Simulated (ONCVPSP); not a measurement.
# An ONCV potential for P, from input to tests

Task: generate the file, and judge it by its errors in other configurations, its logarithmic derivatives, its ghosts and its cutoff.

Program: ONCVPSP 4.0.1. Reference atom: PBE, scalar-relativistic, spherical and spin-unpolarised. All values are calculated.

### Step 1. Settings

The settings as typed:

```
element                 : phosphorus (P, Z = 15)
type                    : optimised norm-conserving Vanderbilt (ONCV)
frozen core             : [Ne]
valence charge          : 5
reference configuration : 3s2 3p2 (charge +1)
partial waves           : 3s: rc 1.45 bohr, ncon 4, nbas 9, qcut 3.6 1/bohr, local; 3p: rc 1.55 bohr, ncon 3, nbas 7, qcut 4.6 1/bohr, 2 projectors, debl 1.1 Ha; d scattering state at 0.03 Ha: rc 1.45 bohr, ncon 4, nbas 8, qcut 5.7 1/bohr, 2 projectors, debl 2.2 Ha
local potential         : the s channel
core correction         : not asked for
```

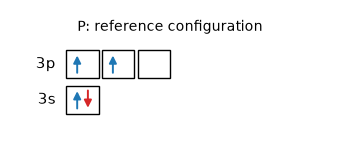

The outer shells as boxes. The arrows follow Hund's rule for the drawing; the calculation itself is spin-unpolarised.

An earlier all-electron run gives the scale for the radii.

All-electron outer shells of the reference configuration (PBE, scalar-relativistic, ld1.x):

```
shell  level (eV)  outermost node (bohr)  outermost maximum (bohr)
   2s     -184.63                   0.14                      0.42
   2p     -135.15                      –                      0.36
   3s      -23.29                   0.65                      1.56
   3p      -14.22                   0.64                      1.76
```

### Step 2. Generation

File P.dat:

```
# ATOM AND REFERENCE CONFIGURATION
# atsym  z   nc   nv     iexc    psfile
  P 15.00    3    2        4      upf
#
#   n    l    f
    1    0    2.00
    2    0    2.00
    2    1    6.00
    3    0    2.00
    3    1    2.00
#
# PSEUDOPOTENTIAL AND OPTIMIZATION
# lmax
    2
#
#   l,   rc,      ep,       ncon, nbas, qcut
    0    1.45    0.00    4    9    3.60
    1    1.55    0.00    3    7    4.60
    2    1.45    0.03    4    8    5.70
#
# LOCAL POTENTIAL
# lloc, lpopt,  rc(5),   dvloc0
    0    5    1.45    0.00
#
# VANDERBILT-KLEINMAN-BYLANDER PROJECTORs
# l, nproj, debl
    0    0    0.90
    1    2    1.10
    2    2    2.20
#
# MODEL CORE CHARGE
# icmod, fcfact, rcfact
    0    0.00    0.00
#
# LOG DERIVATIVE ANALYSIS
# epsh1, epsh2, depsh
   -2.00    5.00    0.02
#
# OUTPUT GRID
# rlmax, drl
    6.00    0.01
#
# TEST CONFIGURATIONS
# ncnf
    4
# nvcnf
#   n    l    f
    2
    3    0    2.00
    3    1    3.00
#
    2
    3    0    2.00
    3    1    1.00
#
    2
    3    0    2.00
    3    1    0.00
#
    2
    3    0    1.00
    3    1    4.00
#
```

Run with:

```
oncvpsp.x < P.dat > P.out
```

What the program wrote to P.out (without the consistency checks and plot data):

```text
ONCVPSP  (Optimized Norm-Conservinng Vanderbilt PSeudopotential)
scalar-relativistic version 4.0.1

#   n    l    f        energy (Ha)
    1    0    2.00    -7.6990549E+01
    2    0    2.00    -6.7848534E+00
    2    1    6.00    -4.9665882E+00
    3    0    2.00    -8.5579034E-01
    3    1    2.00    -5.2239719E-01

Reference configufation results
  iterations    24
  all-electron total energy (Ha)   -3.41544589D+02

Begin loop to  construct optimized pseudo wave functions
and semi-local pseudopoentials for all angular momenta

Calculating optimized projector #   1

 for l=   0

    Fraction of norm inside rc  0.313673
    Optimizing pswf for qcut=   3.60 a_B^-1,  ecut=   6.47 Ha
    Residual kinetic energy error=  1.04D-02 Ha

    Energy error per electron        Cutoff
         Ha          eV             Ha
         0.01000     0.27211        6.55
         0.00100     0.02721       33.68
         0.00010     0.00272      102.88
         0.00001     0.00027      118.22

   Wellstate for l =  1  n =  4
     eigenvalue =   0.5776
     asymptotic potential =   1.0776
     half-point radius =  3.3973

Calculating optimized projector #   1

 for l=   1

    Fraction of norm inside rc  0.259303
    Optimizing pswf for qcut=   4.61 a_B^-1,  ecut=  10.62 Ha
    Residual kinetic energy error=  1.47D-04 Ha

    Energy error per electron        Cutoff
         Ha          eV             Ha
         0.01000     0.27211        3.15
         0.00100     0.02721        4.92
         0.00010     0.00272       11.67
         0.00001     0.00027       52.84

Calculating optimized projector #   2

 for l=   1

    Fraction of norm inside rc  0.156598
    Optimizing pswf for qcut=   4.61 a_B^-1,  ecut=  10.62 Ha
    Residual kinetic energy error=  4.19D-04 Ha

    Energy error per electron        Cutoff
         Ha          eV             Ha
         0.01000     0.27211        3.92
         0.00100     0.02721        5.86
         0.00010     0.00272       65.10
         0.00001     0.00027      119.19

   Wellstate for l =  2  n =  3
     eigenvalue =   0.0300
     asymptotic potential =   0.5300
     half-point radius =  3.0776

   Wellstate for l =  2  n =  5
     eigenvalue =   2.2300
     asymptotic potential =   2.7300
     half-point radius =  3.5562

Calculating optimized projector #   1

 for l=   2

    Fraction of norm inside rc  0.178564
    Optimizing pswf for qcut=   5.70 a_B^-1,  ecut=  16.25 Ha
    Residual kinetic energy error=  3.24D-03 Ha

    Energy error per electron        Cutoff
         Ha          eV             Ha
         0.01000     0.27211       12.73
         0.00100     0.02721       31.01
         0.00010     0.00272      101.45
         0.00001     0.00027      117.55

Calculating optimized projector #   2

 for l=   2

    Fraction of norm inside rc  0.126371
    Optimizing pswf for qcut=   5.70 a_B^-1,  ecut=  16.25 Ha
    Residual kinetic energy error=  1.93D-02 Ha

    Energy error per electron        Cutoff
         Ha          eV             Ha
         0.01000     0.27211       18.29
         0.00100     0.02721       32.27
         0.00010     0.00272       68.29
         0.00001     0.00027      109.88

Construct Vanderbilt / Kleinmman-Bylander projectors

B matrix Hermiticity error, ll=   1
   1   2    4.7819E-05

  Orthonormal projector coefficients -2.6517E+00  2.3272E+00

B matrix Hermiticity error, ll=   2
   1   2   -6.4616E-05

  Orthonormal projector coefficients -9.1457E+00 -4.8187E+00

Pseudoatom total energy   -6.045984

Diagnostic tests using Vanderbilt-Kleinman-Bylander pseudopotentials
  1 or more projectors used as specified by nproj input data

   l    rcore       rmatch      e in        delta e   norm test  slope test

   0   1.4550312   1.4992091  -0.8557903  -0.0000037   1.0000010   0.9999475

   1   1.5539967   1.6011794  -0.5223972   0.0000080   1.0000084   0.9998914
   1   1.5539967   1.6011794   0.5776028   0.0002101   1.0000628   1.0000628

   2   1.4550312   1.4992091   0.0300000   0.0000135   1.0000573   1.0000573
   2   1.4550312   1.4992091   2.2300000   0.0000040   1.0001663   1.0001663

 Testing for bound ghosts
   n   l    E NL Schr. Eq   E Basis Diag.   E Cutoff

   2   1       -0.522389       -0.505664     91.23

   3   2       -0.142367       -0.014214    161.70

 Testing for highly-localized positive-energy ghosts
       l    <radius>/rc     E Basis Diag.   E Cutoff

Test configuration 0

   n   l     f        eae           eps        diff
   1   0  2.0000  -76.99054902
   2   0  2.0000   -6.78485345
   2   1  6.0000   -4.96658816
   3   0  2.0000   -0.85579034   -0.85579402   -3.68D-06
   3   1  2.0000   -0.52239719   -0.52238919    8.00D-06

    Total energies and differences
      AE_ref= -3.41544589D+02  AE_tst= -3.41544589D+02  dif=  0.00D+00
      PS_ref= -6.04598424D+00  PS_tst= -6.04598424D+00  dif=  8.88D-16
      PSP excitation error= -8.88D-16

Test configuration 1

   n   l     f        eae           eps        diff
   1   0  2.0000  -76.59189075
   2   0  2.0000   -6.39406272
   2   1  6.0000   -4.57504848
   3   0  2.0000   -0.51336413   -0.51341811   -5.40D-05
   3   1  3.0000   -0.20237180   -0.20238495   -1.32D-05

    Total energies and differences
      AE_ref= -3.41544589D+02  AE_tst= -3.41902143D+02  dif= -3.58D-01
      PS_ref= -6.04598424D+00  PS_tst= -6.40358145D+00  dif= -3.58D-01
      PSP excitation error=  4.35D-05

Test configuration 2

   n   l     f        eae           eps        diff
   1   0  2.0000  -77.48150135
   2   0  2.0000   -7.25895834
   2   1  6.0000   -5.44219278
   3   0  2.0000   -1.24787342   -1.24736183    5.12D-04
   3   1  1.0000   -0.89209700   -0.89152716    5.70D-04

    Total energies and differences
      AE_ref= -3.41544589D+02  AE_tst= -3.40840950D+02  dif=  7.04D-01
      PS_ref= -6.04598424D+00  PS_tst= -5.34252029D+00  dif=  7.03D-01
      PSP excitation error=  1.76D-04

Test configuration 3

   n   l     f        eae           eps        diff
   1   0  2.0000  -78.05541584
   2   0  2.0000   -7.80532563
   2   1  6.0000   -5.99094681
   3   0  2.0000   -1.67625132   -1.67384352    2.41D-03

    Total energies and differences
      AE_ref= -3.41544589D+02  AE_tst= -3.39748055D+02  dif=  1.80D+00
      PS_ref= -6.04598424D+00  PS_tst= -4.25101267D+00  dif=  1.79D+00
      PSP excitation error=  1.56D-03

Test configuration 4

   n   l     f        eae           eps        diff
   1   0  2.0000  -76.64992672
   2   0  2.0000   -6.45049880
   2   1  6.0000   -4.63105411
   3   0  1.0000   -0.53928213   -0.53919353    8.86D-05
   3   1  4.0000   -0.22312553   -0.22309667    2.89D-05

    Total energies and differences
      AE_ref= -3.41544589D+02  AE_tst= -3.41588520D+02  dif= -4.39D-02
      PS_ref= -6.04598424D+00  PS_tst= -6.08997087D+00  dif= -4.40D-02
      PSP excitation error=  5.56D-05
```

Run time: 2.7 s. Hardware: 1 thread of Intel Xeon Platinum 8488C, shared host.

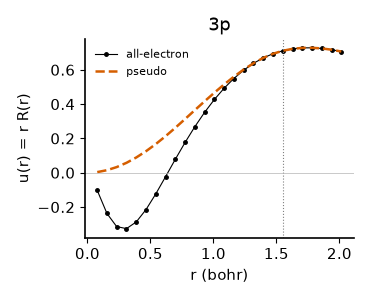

Bound waves of the atom and their pseudo partners (3p), with the matching radii dotted. The curves join 26 sampled radii.

### Step 3. Transferability, from the output's test configurations

Energies count from the reference configuration 3s2 3p2; the error is all-electron less pseudo.

| valence configuration | charge | ΔE all-electron (eV) | error AE − PS (meV) |
| --- | --- | --- | --- |
| 3s2 3p3 | 0 | -9.730 | +1.2 |
| 3s2 3p1 | +2 | 19.147 | +4.8 |
| 3s2 3p0 | +3 | 48.886 | +42 |
| 3s1 3p4 | 0 | -1.195 | +1.5 |

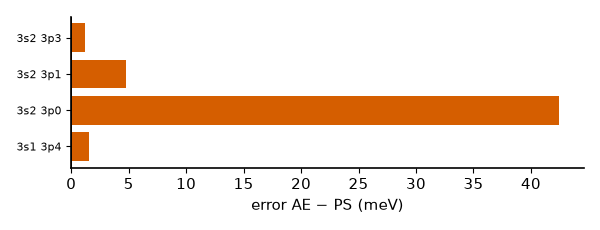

Error of the potential in each test configuration.

### Step 4. Does it scatter like the atom?

Taken from the files of the generation run. The phase is arctan(r·R′/R) of the radial function R, unwrapped, with energies in Ha. A pole is an energy at which the radial function vanishes at the test radius. The pseudo phase is shifted by a multiple of π to meet the all-electron one at the reference energy. Levels narrower than the energy grid can be missing from the poles. The last column is the largest difference on the grid between −0.5 and +0.5 Ha.

```tsv
channel	radius (bohr)	reference (Ha)	poles AE	poles PS	window around the reference with phases within 0.05 rad (Ha)	largest difference near zero (rad)
s	1.47	-0.86	2.78	2.10	below 2.0	0.014
p	1.57	-0.52	2.45	2.42	below 4.3	0.000
d	1.47	0.03	2.88	2.88	the whole range	0.000
```

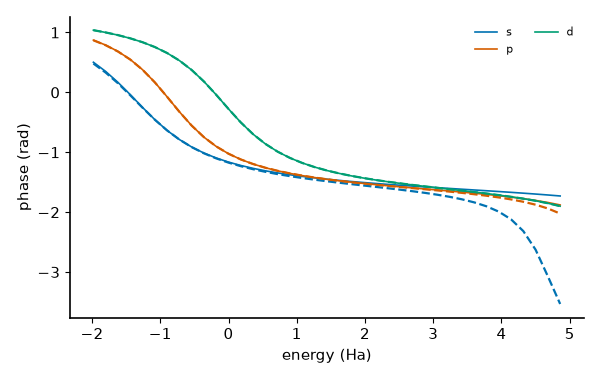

All-electron (solid) and pseudo (dashed) phases against energy.

### Step 5. Convergence and ghost test

Read off the output, the cutoffs (Ha) at which the residual kinetic energy of the hardest occupied pseudo-wave falls to 1 and 0.1 mHa per electron: 34 Ha and 103 Ha.

The program's own ghost test: no bound ghost flagged; no localised positive-energy state flagged.

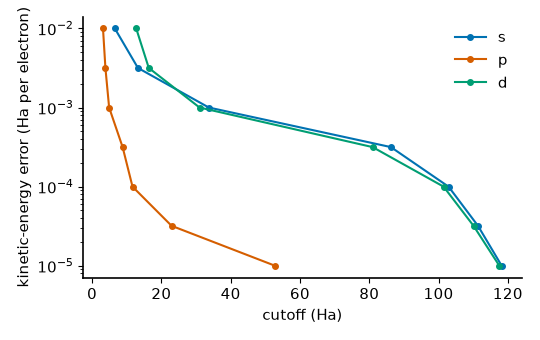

Convergence profile of the first projector's wave in each channel.

### Step 6. What came out

| quantity | value |
| --- | --- |
| cutoffs for 1 and 0.1 mHa per electron, occupied waves | 34 Ha and 103 Ha |
| bound ghosts | none found |
| GHOST(+) flags | none at low energy |
| largest test error (AE − PS) | +42 meV, for 3s2 3p0 |
| largest phase difference near zero energy, channels read | 0.014 rad |

In words: The worst unpolarised test, 3s2 3p0, is off by 42 meV on 48.9 eV; by total energies transferability rates as fair. That test lies far up in energy; among those under 40 eV, nearer to bonding, the largest error is 4.8 meV. The potential is of middling hardness: the looser tolerance needs 34 Ha. The tighter tolerance needs 103 Ha, and converged work needs a cutoff nearer that. At the looser tolerance the 3s wave is the slowest; 3p needs 5 Ha. No bound ghost shows below the valence levels. Near zero energy the phases of the channels with partial waves agree within 0.014 rad. These are tests on the free atom; a crystal test is still owed.
